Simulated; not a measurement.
# Al(100) / 1 layer Cr(100) / Al(100): resistance against film thickness, part 2 of 3

Wanted: interface resistance and thickness dependence for Al(100) / 1 layer Cr(100) / Al(100).

unnamed code; plane-wave DFT, LDA, PAW files; ballistic transport by layer matching (Landauer), zero bias.

So far. Step 2 (With 1 layer): The lead's potential steps by 14 meV from period to period, small in itself. The program estimates the junction's conductance to 6.7 % from the k-mesh, 0.3 % from the leads' distance from neutral and 7.5 % from their steps. Step 3 (With 3 layers, k-mesh 13×13×2, film layers 3): The conductance of the junction is 4.2e14 S/m², 52 % under the 8.7e14 S/m² of the last finished run.

## (4) With 5 layers, k-mesh 13×13×2, film layers 5

The stack now holds 5 film layers; the k-mesh follows the cell, and the energies span -0.27 to 0.27 eV.

System of this step: Al(100) / 5 layers Cr(100) / Al(100). The cell holds 13 atoms: 8 Al and 5 Cr. Cell: a = 2.862 Å, b = 2.862 Å, c = 23.598 Å, α = 86.5°, β = 86.5°, γ = 90.0°. It derives from Al and Cr. Regions: lead, 8 atoms (8 Al); films, 5 atoms (5 Cr). The structure is stacked along c, and the current runs across the ab planes.

Contents of input.yaml:

```yaml
crystal:
  lattice:
    - [2.862347037, 0.0, 0.0]
    - [0.0, 2.862347037, 0.0]
    - [1.4311735185, 1.4311735185, 23.5106150446]
  atoms:
    - { symbol: Al, position: [0.9784779663, 0.9784779663, 0.0430440675] }
    - { symbol: Al, position: [0.4354338988, 0.4354338988, 0.1291322024] }
    - { symbol: Al, position: [0.8923898314, 0.8923898314, 0.2152203373] }
    - { symbol: Al, position: [0.3493457639, 0.3493457639, 0.3013084722] }
    - { symbol: Cr, position: [0.8122589841, 0.8122589841, 0.3754820317] }
    - { symbol: Cr, position: [0.2811294921, 0.2811294921, 0.4377410159] }
    - { symbol: Cr, position: [0.75, 0.75, 0.5] }
    - { symbol: Cr, position: [0.2188705079, 0.2188705079, 0.5622589841] }
    - { symbol: Cr, position: [0.6877410159, 0.6877410159, 0.6245179683] }
    - { symbol: Al, position: [0.1506542361, 0.1506542361, 0.6986915278] }
    - { symbol: Al, position: [0.6076101686, 0.6076101686, 0.7847796627] }
    - { symbol: Al, position: [0.0645661012, 0.0645661012, 0.8708677976] }
    - { symbol: Al, position: [0.5215220337, 0.5215220337, 0.9569559325] }
kpoints:
  mp_grid: { grid: [13, 13, 2] }
hamiltonian:
  xc: lda
scf:
  occupations: { method: fermi_dirac, width: 0.1 }
output:
  transmission:
    leads: [[0, 1]]
    kmesh: [26, 26]
    e_range: [-0.27, 0.27]
    de: 0.036
  write_potential: true
  write_density: true
  volumetric_format: npy
```

On the command line:

```sh
dft run input.yaml --threads 4 --pin off --max-ram 8192MiB --backend cpu --events-out ev --progress --plain --runs-dir out
```

Numbers of over 12 decimals in the logs are rounded to 6 here.

Log:

```text
[...]
Crystal: 13 atoms, lattice volume = 192.623 Å³
Basis set: ecut = 420 eV, 3771 PW (Γ)
Bands: 60, of which v1, the nominal top of the filled ones, is band 47 counted from 1 (46 counted from 0)
Symmetry: 4 space group operations
k-points: 98 of 338
[...]
--- Transmission ---
  basis      : 69 plane waves across, 30 finite elements along
  points     : 183, standing for a mesh of 26 x 26
[...]
filled         : 29.8 meV under the level at which it is neutral
    channels       : 1.628698e0 a spin
[...]
slowest decay  : 0.0225 /Å at (0.5000, 0.4615)
  junction   : crystal 0 to crystal 0, 0.70 to 22.18 Å
    transmission   : 2.740328e-1 a spin
[...]
resistance     : 3.1802e-3 Ω µm² beyond half of each lead's own
[key lines of the parts left out:]
SCF converged after 9 iterations
Free energy (F): -20717.594632 eV
Fermi energy:    10.867365 eV
```

Run time: 99 s. Hardware: 4 threads of Arm Neoverse V2, shared host; peak memory 1 GiB; 6 min of CPU time.

Numbers from this step:

| Quantity | Value |
| --- | --- |
| free energy | -20717.5946 eV |
| energy at zero smearing | -20717.4636 eV |
| Fermi energy | 10.87 eV |
| step of the lead's potential | 5.4 meV |
| conductance of the junction | 2.61e14 S/m² |
| junction conductance per cell | 0.2762 G₀ |
| estimated errors of the junction's conductance | 0.4, 0, 15.6, 5.5, 1.9 % (energy step, band edges, k-mesh, leads' steps, distance from neutral) |
| area resistance that the stack adds (contact term taken off, spin by spin) | 3.180 fΩ m² |

Per spin. Transmission, zone mean against energy, zero at the Fermi level:

| energy (eV) | transmission, zone mean |
| --- | --- |
| -0.270 | 0.370 |
| -0.234 | 0.361 |
| -0.198 | 0.339 |
| -0.162 | 0.334 |
| -0.126 | 0.315 |
| -0.090 | 0.296 |
| -0.054 | 0.282 |
| -0.018 | 0.281 |
| 0.018 | 0.274 |
| 0.054 | 0.258 |
| 0.090 | 0.266 |
| 0.126 | 0.290 |
| 0.162 | 0.319 |
| 0.198 | 0.337 |
| 0.234 | 0.339 |
| 0.270 | 0.360 |

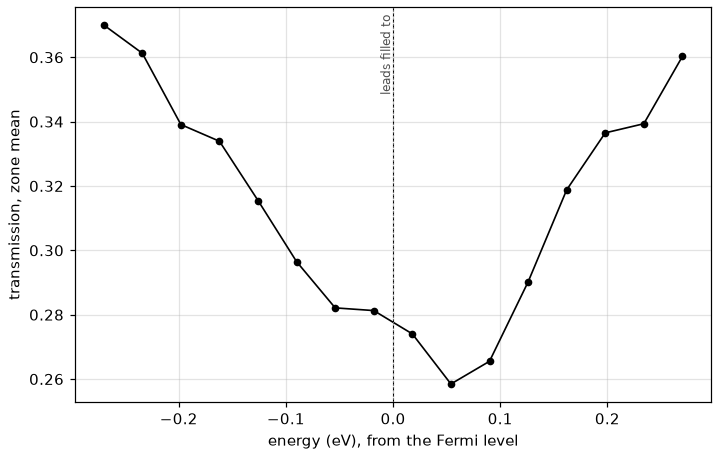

Transmission, zone mean against energy.

The conductance of the junction is 2.6e14 S/m², 37 % under the 4.2e14 S/m² of the last finished run.

## (5) With 7 layers, k-mesh 13×13×1, film layers 7

The stack now holds 7 film layers; the k-mesh follows the cell, and the energies span -0.27 to 0.27 eV.

System of this step: Al(100) / 7 layers Cr(100) / Al(100). The cell holds 15 atoms: 8 Al and 7 Cr. Cell: a = 2.862 Å, b = 2.862 Å, c = 26.515 Å, α = 86.9°, β = 86.9°, γ = 90.0°. It derives from Al and Cr. Regions: lead, 8 atoms (8 Al); films, 7 atoms (7 Cr). The structure is stacked along c, and the current runs across the ab planes.

Contents of input.yaml:

```yaml
crystal:
  lattice:
    - [2.862347037, 0.0, 0.0]
    - [0.0, 2.862347037, 0.0]
    - [1.4311735185, 1.4311735185, 26.4381090624]
  atoms:
    - { symbol: Al, position: [0.9808611029, 0.9808611029, 0.0382777943] }
    - { symbol: Al, position: [0.4425833086, 0.4425833086, 0.1148333829] }
    - { symbol: Al, position: [0.9043055143, 0.9043055143, 0.1913889714] }
    - { symbol: Al, position: [0.36602772, 0.36602772, 0.26794456] }
    - { symbol: Cr, position: [0.8330475624, 0.8330475624, 0.3339048751] }
    - { symbol: Cr, position: [0.3053650416, 0.3053650416, 0.3892699167] }
    - { symbol: Cr, position: [0.7776825208, 0.7776825208, 0.4446349584] }
    - { symbol: Cr, position: [0.25, 0.25, 0.5] }
    - { symbol: Cr, position: [0.7223174792, 0.7223174792, 0.5553650416] }
    - { symbol: Cr, position: [0.1946349584, 0.1946349584, 0.6107300833] }
    - { symbol: Cr, position: [0.6669524376, 0.6669524376, 0.6660951249] }
    - { symbol: Al, position: [0.13397228, 0.13397228, 0.73205544] }
    - { symbol: Al, position: [0.5956944857, 0.5956944857, 0.8086110286] }
    - { symbol: Al, position: [0.0574166914, 0.0574166914, 0.8851666171] }
    - { symbol: Al, position: [0.5191388971, 0.5191388971, 0.9617222057] }
kpoints:
  mp_grid: { grid: [13, 13, 1] }
hamiltonian:
  xc: lda
scf:
  occupations: { method: fermi_dirac, width: 0.1 }
output:
  transmission:
    leads: [[0, 1]]
    kmesh: [26, 26]
    e_range: [-0.27, 0.27]
    de: 0.036
  write_potential: true
  write_density: true
  volumetric_format: npy
```

Log:

```text
[...]
Crystal: 15 atoms, lattice volume = 216.608 Å³
Basis set: ecut = 420 eV, 4237 PW (Γ)
Bands: 76, of which v1, the nominal top of the filled ones, is band 61 counted from 1 (60 counted from 0)
Symmetry: 4 space group operations
k-points: 49 of 169
[...]
--- Transmission ---
  basis      : 69 plane waves across, 34 finite elements along
  points     : 183, standing for a mesh of 26 x 26
[...]
filled         : 32.8 meV under the level at which it is neutral
    channels       : 1.628698e0 a spin
[...]
slowest decay  : 0.0224 /Å at (0.5000, 0.4615)
  junction   : crystal 0 to crystal 0, 0.70 to 25.11 Å
    transmission   : 2.073153e-1 a spin
[...]
resistance     : 4.2746e-3 Ω µm² beyond half of each lead's own
[key lines of the parts left out:]
SCF converged after 9 iterations
Free energy (F): -27363.550975 eV
Fermi energy:    11.676626 eV
```

Elapsed: 2 min, on 4 threads; peak memory 0.98 GiB; 7.4 min of CPU time.

Numbers from this step:

```
free energy                                                                : -27363.5510 eV
energy at zero smearing                                                    : -27363.3967 eV
Fermi energy                                                               : 11.68 eV
step of the lead's potential                                               : 5.7 meV
conductance of the junction                                                : 2.03e14 S/m²
junction conductance per cell                                              : 0.2148 G₀
estimated errors of the junction's conductance                             : 0.2, 0, 18.5, 8.5, 0.2 % (energy step, band edges, k-mesh, leads' steps, distance from neutral)
area resistance that the stack adds (contact term taken off, spin by spin) : 4.275 fΩ m²
```

Per spin. Transmission, zone mean against energy, zero at the Fermi level:

| energy (eV) | transmission, zone mean |
| --- | --- |
| -0.270 | 0.327 |
| -0.234 | 0.310 |
| -0.198 | 0.290 |
| -0.162 | 0.262 |
| -0.126 | 0.241 |
| -0.090 | 0.223 |
| -0.054 | 0.215 |
| -0.018 | 0.230 |
| 0.018 | 0.207 |
| 0.054 | 0.212 |
| 0.090 | 0.213 |
| 0.126 | 0.236 |
| 0.162 | 0.270 |
| 0.198 | 0.286 |
| 0.234 | 0.252 |
| 0.270 | 0.242 |

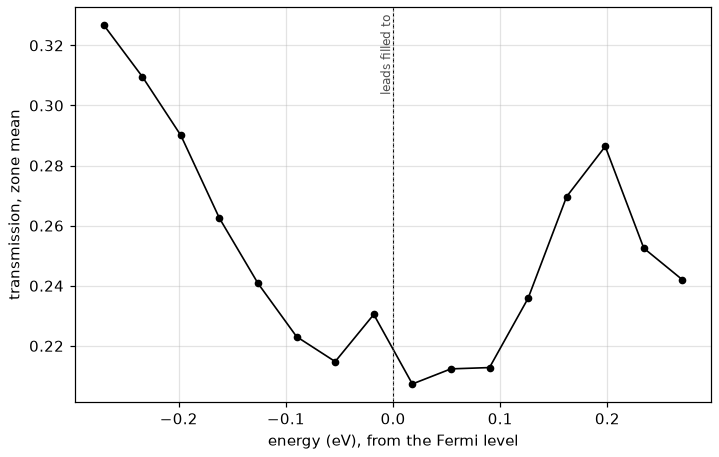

Transmission, zone mean against energy.

The conductance of the junction is 2.0e14 S/m², 22 % under the 2.6e14 S/m² of the last finished run, no more than the error estimates, leads' steps apart, of 16 and 18 % together.

## (6) With 9 layers, k-mesh 13×13×1, film layers 9

The stack now holds 9 film layers; the k-mesh follows the cell, and the energies span -0.27 to 0.27 eV.

System of this step: Al(100) / 9 layers Cr(100) / Al(100). The cell holds 17 atoms: 8 Al and 9 Cr. Its edges and angles: a = 2.862 Å, b = 2.862 Å, c = 29.435 Å, α = 87.2°, β = 87.2°, γ = 90.0°. It derives from Al and Cr. Regions: lead, 8 atoms (8 Al); films, 9 atoms (9 Cr). The structure is stacked along c, and the current runs across the ab planes.

Contents of input.yaml:

```yaml
crystal:
  lattice:
    - [2.862347037, 0.0, 0.0]
    - [0.0, 2.862347037, 0.0]
    - [1.4311735185, 1.4311735185, 29.3656030803]
  atoms:
    - { symbol: Al, position: [0.9827690837, 0.9827690837, 0.0344618327] }
    - { symbol: Al, position: [0.448307251, 0.448307251, 0.1033854981] }
    - { symbol: Al, position: [0.9138454183, 0.9138454183, 0.1723091634] }
    - { symbol: Al, position: [0.3793835856, 0.3793835856, 0.2412328288] }
    - { symbol: Cr, position: [0.8496912616, 0.8496912616, 0.3006174769] }
    - { symbol: Cr, position: [0.3247684462, 0.3247684462, 0.3504631076] }
    - { symbol: Cr, position: [0.7998456308, 0.7998456308, 0.4003087384] }
    - { symbol: Cr, position: [0.2749228154, 0.2749228154, 0.4501543692] }
    - { symbol: Cr, position: [0.75, 0.75, 0.5] }
    - { symbol: Cr, position: [0.2250771846, 0.2250771846, 0.5498456308] }
    - { symbol: Cr, position: [0.7001543692, 0.7001543692, 0.5996912616] }
    - { symbol: Cr, position: [0.1752315538, 0.1752315538, 0.6495368924] }
    - { symbol: Cr, position: [0.6503087384, 0.6503087384, 0.6993825231] }
    - { symbol: Al, position: [0.1206164144, 0.1206164144, 0.7587671712] }
    - { symbol: Al, position: [0.5861545817, 0.5861545817, 0.8276908366] }
    - { symbol: Al, position: [0.051692749, 0.051692749, 0.8966145019] }
    - { symbol: Al, position: [0.5172309163, 0.5172309163, 0.9655381673] }
kpoints:
  mp_grid: { grid: [13, 13, 1] }
hamiltonian:
  xc: lda
scf:
  occupations: { method: fermi_dirac, width: 0.1 }
output:
  transmission:
    leads: [[0, 1]]
    kmesh: [26, 26]
    e_range: [-0.27, 0.27]
    de: 0.036
  write_potential: true
  write_density: true
  volumetric_format: npy
```

Log:

```text
[...]
Crystal: 17 atoms, lattice volume = 240.593 Å³
Basis set: ecut = 420 eV, 4687 PW (Γ)
Bands: 92, of which v1, the nominal top of the filled ones, is band 75 counted from 1 (74 counted from 0)
Symmetry: 4 space group operations
k-points: 49 of 169
[...]
--- Transmission ---
  basis      : 69 plane waves across, 37 finite elements along
  points     : 183, standing for a mesh of 26 x 26
[...]
filled         : 33.3 meV under the level at which it is neutral
    channels       : 1.628698e0 a spin
[...]
slowest decay  : 0.0225 /Å at (0.5000, 0.4615)
  junction   : crystal 0 to crystal 0, 0.70 to 28.04 Å
    transmission   : 1.669242e-1 a spin
[...]
resistance     : 5.3519e-3 Ω µm² beyond half of each lead's own
[key lines of the parts left out:]
SCF converged after 9 iterations
Free energy (F): -34009.513206 eV
Fermi energy:    12.330982 eV
```

Run time: 2.5 min. Hardware: 4 threads; peak memory 1.2 GiB; 8.9 min of CPU time.

This step gave:

| Item | Value |
| --- | --- |
| free energy | -34009.5132 eV |
| energy at zero smearing | -34009.3335 eV |
| Fermi energy | 12.33 eV |
| step of the lead's potential | 6.5 meV |
| conductance of the junction | 1.67e14 S/m² |
| junction conductance per cell | 0.1762 G₀ |
| estimated errors of the junction's conductance | 0.5, 0, 23.1, 9.4, 2.5 % (energy step, band edges, k-mesh, leads' steps, distance from neutral) |
| area resistance that the stack adds (contact term taken off, spin by spin) | 5.352 fΩ m² |

Per spin. Table of transmission, zone mean by energy, zero at the Fermi level:

| energy (eV) | transmission, zone mean |
| --- | --- |
| -0.270 | 0.230 |
| -0.234 | 0.255 |
| -0.198 | 0.275 |
| -0.162 | 0.248 |
| -0.126 | 0.204 |
| -0.090 | 0.192 |
| -0.054 | 0.173 |
| -0.018 | 0.173 |
| 0.018 | 0.167 |
| 0.054 | 0.181 |
| 0.090 | 0.199 |
| 0.126 | 0.202 |
| 0.162 | 0.230 |
| 0.198 | 0.259 |
| 0.234 | 0.232 |
| 0.270 | 0.199 |

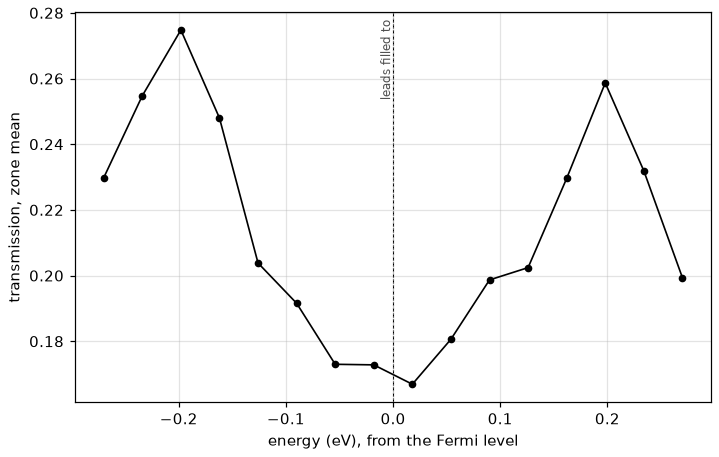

Transmission, zone mean against energy.

The conductance of the junction is 1.7e14 S/m², 18 % under the 2.0e14 S/m² of the last finished run, within the error estimates, leads' steps apart, of 18 and 23 %.

## (7) Cost and result by level

Times are for 4 threads of Arm Neoverse V2, shared host. The runs compared:

| no. | film layers | area resistance that the stack adds (contact term taken off, spin by spin) (fΩ m²) | conductance of the junction (S/m²) | time | memory (GiB) |
| --- | --- | --- | --- | --- | --- |
| 1 | 1 | 0.4982 | 8.72e14 | 2.3 min | 0.70 |
| 2 | 3 | 1.758 | 4.16e14 | 77 s | 0.81 |
| 3 | 5 | 3.180 | 2.61e14 | 99 s | 1.0 |
| 4 | 7 | 4.275 | 2.03e14 | 2 min | 0.98 |
| 5 | 9 | 5.352 | 1.67e14 | 2.5 min | 1.2 |

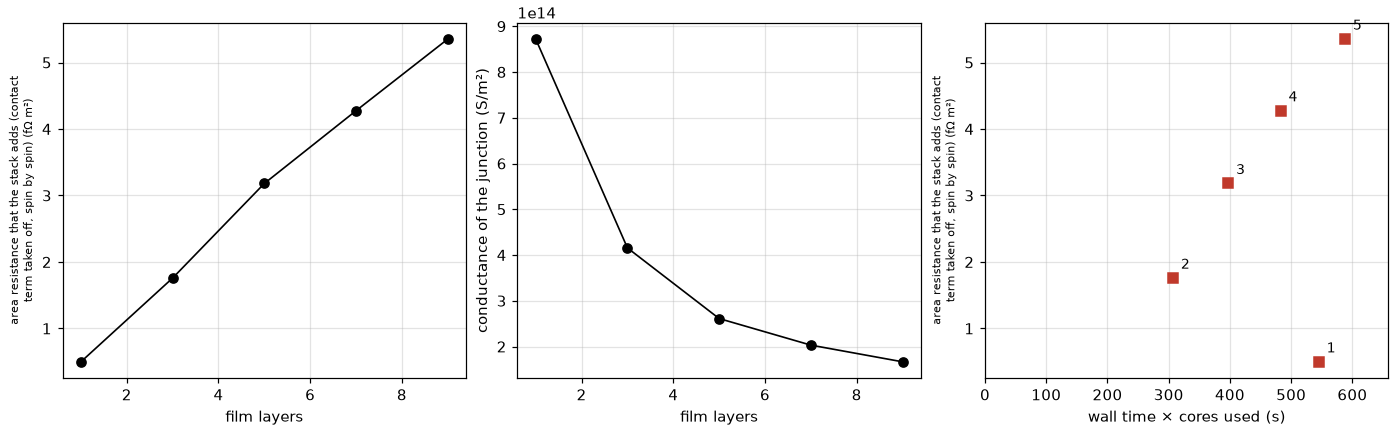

The series as plots; the last panel sets the first result against cost, with the runs numbered as in the table.

(Continued in part 3 of 3.)

[Logs are printed without paths, hosts, clocks, repeated set-up lines and the standing remarks that a program may print on its own settings, such as how far it seeks lower states.]

[Hosts, paths, dates, database ids (printed as entryN), source tags and the programs' standing remarks are cut or masked in the printed files.]
